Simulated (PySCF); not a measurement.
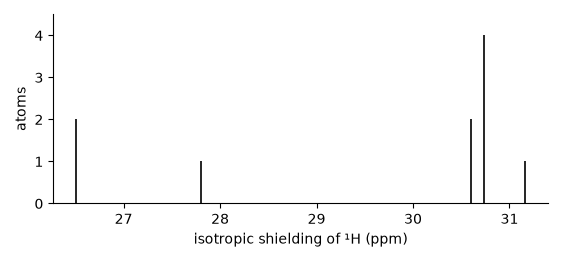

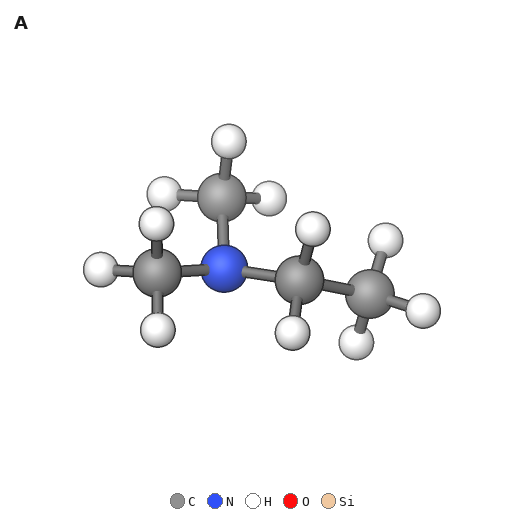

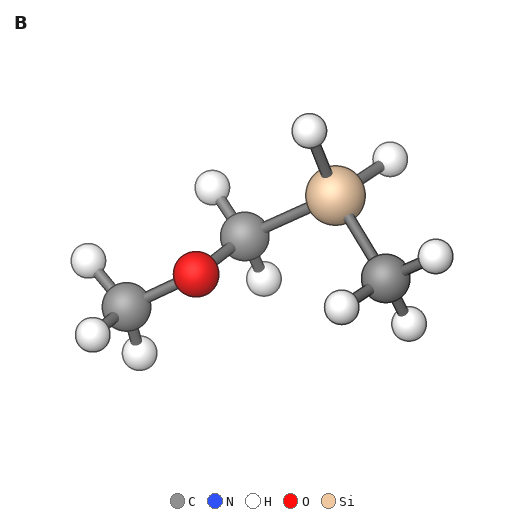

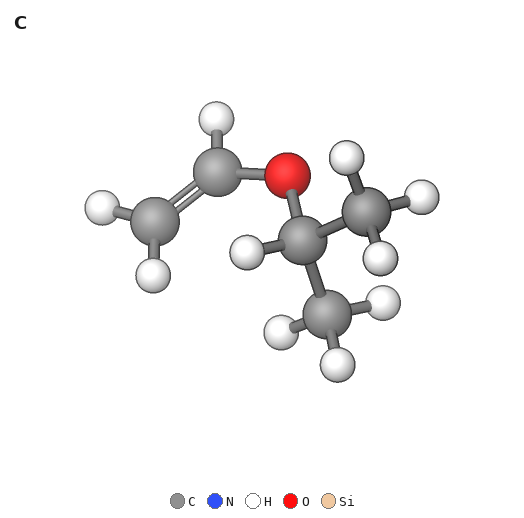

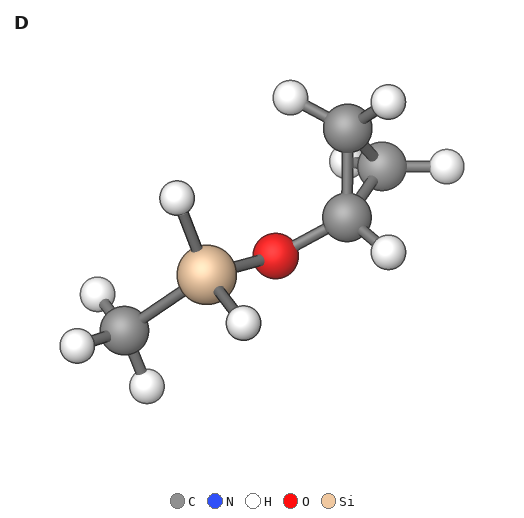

The sticks are computed shieldings of one of the molecules, for one fixed geometry (PBE0-D3(BJ)/def2-SVP) with near-equal lines merged to their mean. Low shielding means a high chemical shift. Method: GIAO PBE0/pcSseg-1 NMR shielding, non-relativistic, IEF-PCM methanol (PySCF 2.14.0).

**Match the spectrum to a structure.**

D, `C[SiH2]OC1CC1`. Its 10 H atoms give lines at 26.50 (2 atoms), 27.80, 30.60 (2 atoms), 30.74 (4 atoms), 31.17 ppm.

Cost: 4 timed runs behind this (PBE0/pcSseg-1 NMR shielding; inputs of 15 to 16 atoms) needed 21 to 39 s of wall time each, on one thread (processor not recorded).
